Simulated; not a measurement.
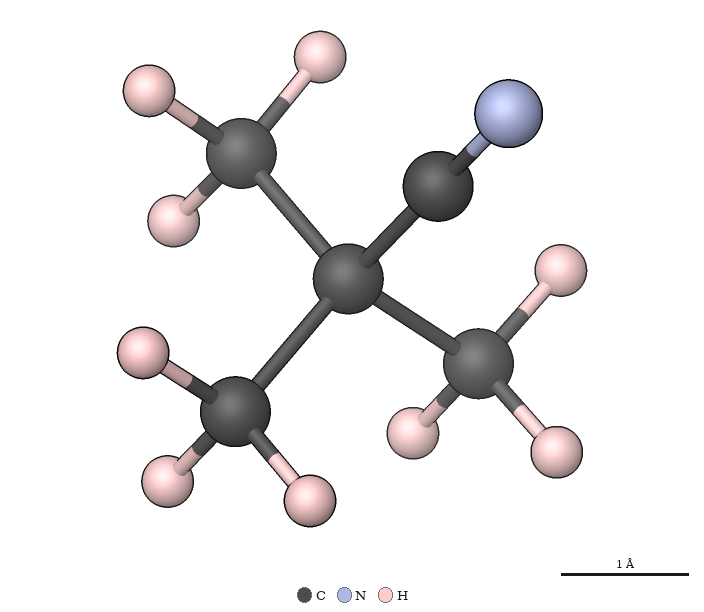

The picture shows the input geometry.

The calculation was set up as follows.

```yaml
crystal:
  periodic: [false, false, false]
  atoms:
    - {symbol: C, position_ang: [-0.571816, -0.560970, 1.249363]}
    - {symbol: C, position_ang: [-0.059400, 0.182614, 0.012921]}
    - {symbol: C, position_ang: [1.470704, 0.150433, -0.032341]}
    - {symbol: C, position_ang: [-0.643240, -0.435132, -1.260584]}
    - {symbol: C, position_ang: [-0.494520, 1.580505, 0.095504]}
    - {symbol: N, position_ang: [-0.835630, 2.676936, 0.160660]}
    - {symbol: H, position_ang: [-0.253763, -1.604916, 1.199253]}
    - {symbol: H, position_ang: [-1.661450, -0.533278, 1.300621]}
    - {symbol: H, position_ang: [-0.173236, -0.121366, 2.165103]}
    - {symbol: H, position_ang: [1.849182, 0.689209, -0.902499]}
    - {symbol: H, position_ang: [1.807281, -0.887072, -0.093901]}
    - {symbol: H, position_ang: [1.899648, 0.600791, 0.864255]}
    - {symbol: H, position_ang: [-0.296654, 0.095415, -2.148894]}
    - {symbol: H, position_ang: [-0.325039, -1.477684, -1.333553]}
    - {symbol: H, position_ang: [-1.733965, -0.406386, -1.246606]}
basis:
  gaussian: {orbitals: def2-SVP}
hamiltonian: {xc: {name: r2SCAN}, dispersion: d3bjatm}
md: {timestep: 1 fs, n_steps: 50, ensemble: nve, temperature: 1500, initial_velocities: maxwell_boltzmann, seed: 684}
```

Command:

```sh
dft run in.yaml --threads 2 --pin off --events-out ev --progress --plain --max-ram 32768MiB --backend cpu
```

Output (its end):

```
mean field -6810.77095133 eV, -250.2912159550 hartree, gradient 1.4e-5 eV, S^2 0.000000; 1 other end points of the search recorded, 0 dependent functions left out
the calculation of the forces begins
reference -6810.77096122 eV, -250.2912163185 hartree; 23, 23 occupied and 106, 106 virtual orbitals, 1484 factors
md step    50: t =    50.00 fs  T =   598.8 K  F+E_penalty+E_count = -6810.86958121 eV  E_kin = 1.006246 eV  conserved = -6809.86333504 eV  (31 SCF iters, 3 dispersion substeps)
Total energy: -6810.86959111 eV, -250.2948408999 hartree
Atom 0 at    -0.522016    -0.686265     1.211979 Å, force    -3.050863    -2.100774    -0.645686 eV/Å
Atom 1 at    -0.183494     0.128245    -0.025794 Å, force     2.571054     2.923702     2.628301 eV/Å
Atom 2 at     1.352088     0.425715     0.029415 Å, force     0.770532     0.970902     1.391927 eV/Å
Atom 3 at    -0.661248    -0.529593    -1.213509 Å, force    -3.799276    -2.100432    -3.310709 eV/Å
Atom 4 at    -0.617476     1.541355     0.117066 Å, force     0.331588     2.349447    -0.568246 eV/Å
Atom 5 at    -0.491353     2.719770     0.102937 Å, force    -0.981677    -2.057033     0.246168 eV/Å
Atom 6 at     0.101575    -1.606036     1.312136 Å, force     0.011774     0.585314    -0.092416 eV/Å
Atom 7 at    -1.594089    -1.120187     0.895422 Å, force     1.822357     0.719266     1.392496 eV/Å
Atom 8 at    -0.620038    -0.178133     2.188186 Å, force     0.244043     0.150340    -0.399550 eV/Å
Atom 9 at     1.747928     1.035160    -0.783518 Å, force    -0.437447     0.513109    -0.391284 eV/Å
Atom 10 at     1.813279    -0.527758    -0.167481 Å, force     0.848714    -0.887175     0.658601 eV/Å
Atom 11 at     1.684495     1.016961     1.035157 Å, force    -0.758580    -1.868523    -2.151631 eV/Å
Atom 12 at    -0.613727    -0.077990    -2.303143 Å, force     0.309802    -0.487412     2.290063 eV/Å
Atom 13 at    -0.419352    -1.621184    -1.251198 Å, force     0.769961     0.605674    -0.080885 eV/Å
Atom 14 at    -1.793759    -0.708622    -0.966628 Å, force     1.348017     0.683594    -0.967150 eV/Å
Dipole moment:     0.115824    -0.814757    -0.050233 e Å
```

The run converged.

Timing: the calculation behind this (15 atoms in its input) took 2.7 min on 2 threads of AMD EPYC 7R13. The host was shared, and the program was a development build.
